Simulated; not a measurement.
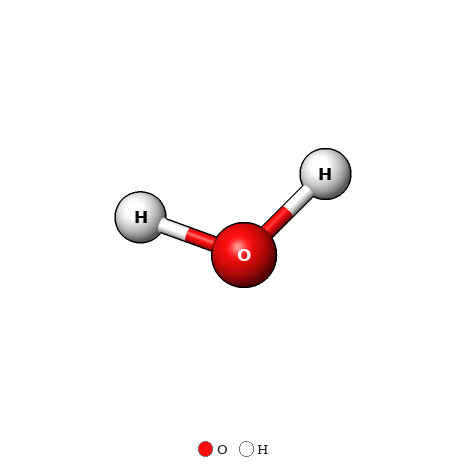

The computed structure is the end point of a PBE0-D4/def2-TZVP optimisation. Level of theory: RKS PBE0-D4/def2-TZVP.

Give the harmonic zero-point energy at this level.

56.4 kJ/mol.

What is the dipole moment?

2.07 D.

Time and hardware: the PBE0-D4/def2-TZVP vibrational analysis behind this (3 atoms in its input) took 0.35 s (wall time) on 4 threads of Intel Xeon 6975P-C. The host was shared, so the time is rough. The program was a development build.
